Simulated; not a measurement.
# CHBS: an energy map over bond length B1–C2 and angle B1–C2–S3, part 2 of 2

How does the energy of CHBS, SMILES B#CS change over two coordinates at once? A grid of runs gives the map.

RHF/def2-TZVP.

## 4. Grid point bond length B1–C2 = 1.53 Å, angle B1–C2–S3 = 141.6°

The input, input.yaml:

```yaml
crystal:
  periodic: [false, false, false]
  atoms:
    - { symbol: B, position_ang: [-1.746827, 1.040255, 0.334891] }
    - { symbol: C, position_ang: [-0.460385, 0.212043, 0.329243] }
    - { symbol: S, position_ang: [0.697095, -0.284928, -0.640465] }
    - { symbol: H, position_ang: [1.495875, -1.006353, 0.163514] }
basis:
  gaussian: { orbitals: def2-TZVP }
hamiltonian:
  xc: hf
output:
  forces: true
```

Launch:

```sh
dft run input.yaml --threads 1 --pin off --max-ram 2560MiB --backend cpu --events-out ev --progress --plain --runs-dir out
```

The program printed:

```text
Warning: RAYON_NUM_THREADS=1 ignored (pool sized by the plan → 1); use --threads N
Engine: dft, aarch64-unknown-linux-gnu
Functional definition: HF
  exchange = exact_x
  correlation = 0
824 factors; their error is unknown
mean field evaluation 1: about -12528.3230 eV, gradient 2.3e1 eV
mean field evaluation 2: about -12529.7695 eV, gradient 1.5e1 eV
mean field evaluation 4: about -12530.5063 eV, gradient 1.1e0 eV
mean field evaluation 8: about -12530.5213 eV, gradient 5.9e-2 eV
mean field evaluation 16: about -12521.8885 eV, gradient 4.2e1 eV
mean field -12530.63876511 eV, -460.4924810458 hartree, gradient 1.2e-5 eV, S^2 0.000000; 0 other end points of the search recorded, 0 dependent functions left out
the calculation of the forces begins
reference -12530.63876511 eV, -460.4924810458 hartree; 14, 14 occupied and 91, 91 virtual orbitals, 824 factors
Total energy: -12530.63876511 eV, -460.4924810458 hartree
Atom 0 at    -1.746827     1.040255     0.334891 Å, force     0.333359    -0.199305    -0.062137 eV/Å
Atom 1 at    -0.460385     0.212043     0.329243 Å, force    -0.178343     0.115451     0.000196 eV/Å
Atom 2 at     0.697095    -0.284928    -0.640465 Å, force    -0.162553     0.091066     0.053637 eV/Å
Atom 3 at     1.495875    -1.006353     0.163514 Å, force     0.007537    -0.007211     0.008304 eV/Å
Dipole moment:     0.805381    -0.460418    -0.229525 e Å
```

It took 2.1 s on 1 thread of Arm Neoverse N1, shared host; peak memory 0.14 GiB.

On the map this point reads 0.8 kJ/mol.

## 5. Point bond length B1–C2 = 1.68 Å, angle B1–C2–S3 = 123.8°

The input, input.yaml:

```yaml
crystal:
  periodic: [false, false, false]
  atoms:
    - { symbol: B, position_ang: [-1.625036, 1.086286, -0.14925] }
    - { symbol: C, position_ang: [-0.337294, 0.128138, 0.346808] }
    - { symbol: S, position_ang: [0.820186, -0.368833, -0.6229] }
    - { symbol: H, position_ang: [1.618966, -1.090258, 0.181079] }
basis:
  gaussian: { orbitals: def2-TZVP }
hamiltonian:
  xc: hf
output:
  forces: true
```

Launch:

```sh
dft run input.yaml --threads 1 --pin off --max-ram 2560MiB --backend cpu --events-out ev --progress --plain --runs-dir out
```

The program printed:

```text
Warning: RAYON_NUM_THREADS=1 ignored (pool sized by the plan → 1); use --threads N
[... 4 set-up lines as earlier in the session ...]
824 factors; their error is unknown
mean field evaluation 1: about -12528.4833 eV, gradient 2.1e1 eV
mean field evaluation 2: about -12529.7128 eV, gradient 1.3e1 eV
mean field evaluation 4: about -12530.2954 eV, gradient 9.1e-1 eV
mean field evaluation 8: about -12530.3072 eV, gradient 4.6e-2 eV
mean field -12530.42300086 eV, -460.4845518558 hartree, gradient 1.2e-5 eV, S^2 0.000000; 0 other end points of the search recorded, 0 dependent functions left out
the calculation of the forces begins
reference -12530.42300086 eV, -460.4845518558 hartree; 14, 14 occupied and 91, 91 virtual orbitals, 824 factors
Total energy: -12530.42300086 eV, -460.4845518558 hartree
Atom 0 at    -1.625036     1.086286    -0.149250 Å, force     1.969145    -1.455251     0.718458 eV/Å
Atom 1 at    -0.337294     0.128138     0.346808 Å, force    -2.416865     1.632072    -0.282849 eV/Å
Atom 2 at     0.820186    -0.368833    -0.622900 Å, force     0.454509    -0.176578    -0.451849 eV/Å
Atom 3 at     1.618966    -1.090258     0.181079 Å, force    -0.006789    -0.000244     0.016240 eV/Å
Dipole moment:     0.606608    -0.358261    -0.128360 e Å
```

Run time: 1.8 s. Hardware: 1 thread of Arm Neoverse N1, shared host; peak memory 0.14 GiB.

On the map this point reads 22 kJ/mol.

## 6. Grid point bond length B1–C2 = 1.53 Å, angle B1–C2–S3 = 134.5°

The input, input.yaml:

```yaml
crystal:
  periodic: [false, false, false]
  atoms:
    - { symbol: B, position_ang: [-1.715899, 1.067881, 0.150011] }
    - { symbol: C, position_ang: [-0.460385, 0.212043, 0.329243] }
    - { symbol: S, position_ang: [0.697095, -0.284928, -0.640465] }
    - { symbol: H, position_ang: [1.495875, -1.006353, 0.163514] }
basis:
  gaussian: { orbitals: def2-TZVP }
hamiltonian:
  xc: hf
output:
  forces: true
```

Launch:

```sh
dft run input.yaml --threads 1 --pin off --max-ram 2560MiB --backend cpu --events-out ev --progress --plain --runs-dir out
```

The program printed:

```text
Warning: RAYON_NUM_THREADS=1 ignored (pool sized by the plan → 1); use --threads N
[... 4 set-up lines as earlier in the session ...]
824 factors; their error is unknown
mean field evaluation 1: about -12528.3641 eV, gradient 2.3e1 eV
mean field evaluation 2: about -12529.7876 eV, gradient 1.5e1 eV
mean field evaluation 4: about -12530.5144 eV, gradient 1.1e0 eV
mean field evaluation 8: about -12530.5290 eV, gradient 5.8e-2 eV
mean field evaluation 16: about -12522.4283 eV, gradient 4.0e1 eV
mean field -12530.64594724 eV, -460.4927449841 hartree, gradient 2.6e-5 eV, S^2 0.000000; 0 other end points of the search recorded, 0 dependent functions left out
the calculation of the forces begins
reference -12530.64594724 eV, -460.4927449841 hartree; 14, 14 occupied and 91, 91 virtual orbitals, 824 factors
Total energy: -12530.64594724 eV, -460.4927449841 hartree
Atom 0 at    -1.715899     1.067881     0.150011 Å, force     0.150443    -0.100526     0.012285 eV/Å
Atom 1 at    -0.460385     0.212043     0.329243 Å, force    -0.154010     0.099397     0.001712 eV/Å
Atom 2 at     0.697095    -0.284928    -0.640465 Å, force     0.005108     0.000410    -0.013955 eV/Å
Atom 3 at     1.495875    -1.006353     0.163514 Å, force    -0.001541     0.000719    -0.000042 eV/Å
Dipole moment:     0.791014    -0.464059    -0.179431 e Å
```

Wall time 1.9 s (1 thread of Arm Neoverse N1, shared host); peak memory 0.14 GiB.

Energy on the map's scale: 0.06 kJ/mol.

## 7. Energy over the grid

225 points were computed. Energies in kJ/mol, from the relaxed molecule at the same level:

| angle B1–C2–S3 (°) ↓, bond length B1–C2 (Å) → | 1.28 | 1.33 | 1.38 | 1.43 | 1.48 | 1.53 | 1.58 | 1.63 | 1.68 | 1.73 | 1.78 | 1.83 | 1.88 | 1.93 | 1.98 |
| --- | --- | --- | --- | --- | --- | --- | --- | --- | --- | --- | --- | --- | --- | --- | --- |
| 159.5 | 109 | 61 | 30 | 12 | 4 | 5 | 11 | 23 | 37 | 55 | 74 | 94 | 115 | 136 | 158 |
| 155.9 | 110 | 62 | 30 | 12 | 4 | 4 | 10 | 21 | 36 | 53 | 72 | 92 | 112 | 133 | 155 |
| 152.4 | 111 | 62 | 30 | 12 | 3 | 3 | 9 | 20 | 34 | 51 | 69 | 89 | 110 | 130 | 151 |
| 148.8 | 113 | 63 | 31 | 12 | 3 | 2 | 8 | 18 | 32 | 48 | 67 | 86 | 106 | 127 | 148 |
| 145.2 | 115 | 64 | 31 | 12 | 2 | 1 | 7 | 17 | 30 | 46 | 64 | 83 | 103 | 124 | 144 |
| 141.6 | 117 | 66 | 32 | 12 | 2 | 1 | 5 | 15 | 28 | 44 | 61 | 80 | 100 | 120 | 140 |
| 138.1 | 119 | 68 | 33 | 13 | 2 | 0 | 5 | 14 | 26 | 42 | 59 | 77 | 97 | 116 | 136 |
| 134.5 | 122 | 70 | 35 | 13 | 3 | 0 | 4 | 12 | 25 | 40 | 56 | 74 | 93 | 113 | 133 |
| 130.9 | 125 | 72 | 37 | 15 | 3 | 0 | 3 | 11 | 23 | 38 | 54 | 72 | 90 | 110 | 129 |
| 127.4 | 128 | 75 | 39 | 16 | 4 | 1 | 3 | 11 | 22 | 36 | 52 | 70 | 88 | 107 | 126 |
| 123.8 | 132 | 78 | 41 | 18 | 6 | 2 | 4 | 11 | 22 | 35 | 51 | 68 | 85 | 104 | 123 |
| 120.2 | 137 | 82 | 45 | 21 | 8 | 3 | 5 | 11 | 21 | 35 | 50 | 66 | 84 | 102 | 120 |
| 116.6 | 142 | 87 | 49 | 24 | 10 | 5 | 6 | 12 | 22 | 35 | 49 | 65 | 82 | 100 | 118 |
| 113.1 | 147 | 92 | 53 | 28 | 14 | 8 | 8 | 14 | 23 | 35 | 49 | 65 | 82 | 99 | 117 |
| 109.5 | 154 | 97 | 58 | 33 | 18 | 11 | 11 | 16 | 25 | 37 | 51 | 66 | 82 | 99 | 116 |

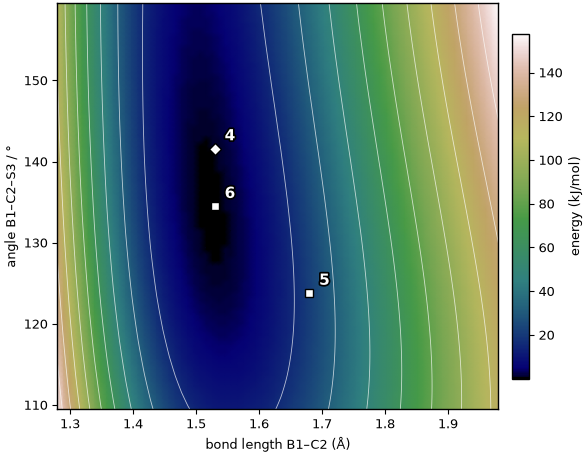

The map; numbers mark the steps of this session that print a point's run. Drawn: a smooth colour map.

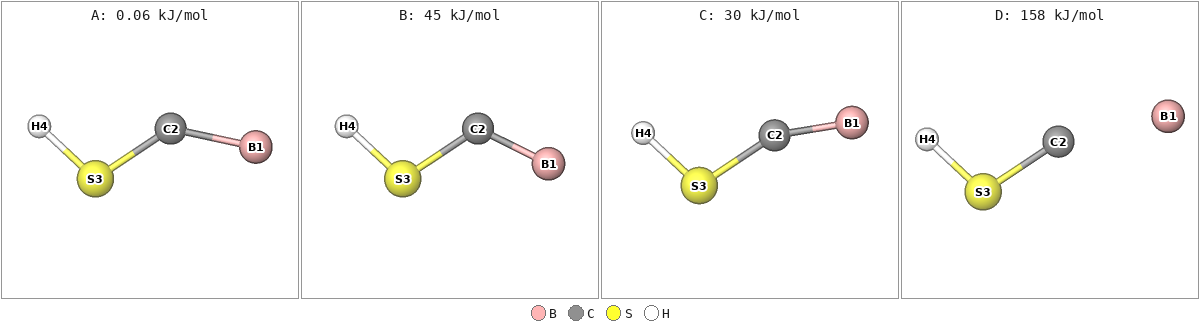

Structures on the grid, at one scale: A at bond length B1–C2 = 1.53 Å, angle B1–C2–S3 = 134.5°; B at bond length B1–C2 = 1.38 Å, angle B1–C2–S3 = 120.2°; C at bond length B1–C2 = 1.38 Å, angle B1–C2–S3 = 155.9°; D at bond length B1–C2 = 1.98 Å, angle B1–C2–S3 = 159.5°.

The dipole moment (D) at each point:

```csv
"angle B1–C2–S3 (°) ↓, bond length B1–C2 (Å) →",1.28,1.33,1.38,1.43,1.48,1.53,1.58,1.63,1.68,1.73,1.78,1.83,1.88,1.93,1.98
159.5,6.43,6.11,5.79,5.45,5.10,4.74,4.37,3.99,3.61,3.22,2.82,2.41,2.01,1.60,1.20
155.9,6.40,6.08,5.76,5.42,5.08,4.72,4.36,3.99,3.61,3.22,2.83,2.44,2.04,1.65,1.25
152.4,6.36,6.04,5.72,5.39,5.05,4.70,4.34,3.98,3.60,3.23,2.84,2.46,2.08,1.70,1.32
148.8,6.30,5.99,5.67,5.35,5.01,4.67,4.32,3.96,3.60,3.23,2.86,2.49,2.12,1.75,1.40
145.2,6.24,5.93,5.62,5.30,4.97,4.63,4.29,3.94,3.59,3.23,2.88,2.52,2.16,1.82,1.48
141.6,6.16,5.86,5.55,5.24,4.92,4.59,4.26,3.92,3.58,3.23,2.89,2.55,2.21,1.88,1.56
138.1,6.08,5.79,5.48,5.18,4.86,4.54,4.22,3.89,3.56,3.23,2.90,2.57,2.25,1.94,1.64
134.5,5.99,5.70,5.41,5.10,4.80,4.49,4.17,3.86,3.54,3.22,2.90,2.59,2.29,1.99,1.71
130.9,5.89,5.61,5.32,5.03,4.73,4.43,4.12,3.82,3.51,3.21,2.90,2.61,2.32,2.04,1.78
127.4,5.79,5.51,5.23,4.94,4.65,4.36,4.07,3.77,3.48,3.19,2.90,2.61,2.34,2.08,1.84
123.8,5.68,5.40,5.13,4.85,4.57,4.29,4.01,3.72,3.44,3.16,2.88,2.62,2.36,2.11,1.88
120.2,5.56,5.29,5.03,4.76,4.49,4.21,3.94,3.67,3.39,3.13,2.86,2.61,2.36,2.13,1.92
116.6,5.43,5.18,4.92,4.66,4.39,4.13,3.87,3.60,3.34,3.09,2.84,2.59,2.36,2.14,1.94
113.1,5.31,5.06,4.81,4.56,4.30,4.05,3.79,3.54,3.29,3.04,2.80,2.57,2.35,2.15,1.96
109.5,5.17,4.94,4.69,4.45,4.21,3.96,3.72,3.47,3.23,2.99,2.77,2.54,2.34,2.14,1.96
```

## 8. What came out

The summary covers parts 1 to 2.

| quantity | value |
| --- | --- |
| lowest point | bond length B1–C2 = 1.53 Å, angle B1–C2–S3 = 134.5°, 0.06 kJ/mol |
| highest computed point | bond length B1–C2 = 1.98 Å, angle B1–C2–S3 = 159.5°, 158 kJ/mol above the lowest |
| dipole moment (D) | 1.20 at bond length B1–C2 = 1.98 Å, angle B1–C2–S3 = 159.5° to 6.43 at bond length B1–C2 = 1.28 Å, angle B1–C2–S3 = 159.5°; 4.49 at the lowest point |
| time for the whole task | 9 min on 1 thread, shared host |

The lowest computed point is at bond length B1–C2 = 1.53 Å, angle B1–C2–S3 = 134.5°, 0.06 kJ/mol from the relaxed molecule at the same level. The grid is coarse, so the lowest point of the scanned range may lie between grid points; coordinates that were held can hide deeper minima. The highest computed point, bond length B1–C2 = 1.98 Å, angle B1–C2–S3 = 159.5°, lies 158 kJ/mol above the lowest.
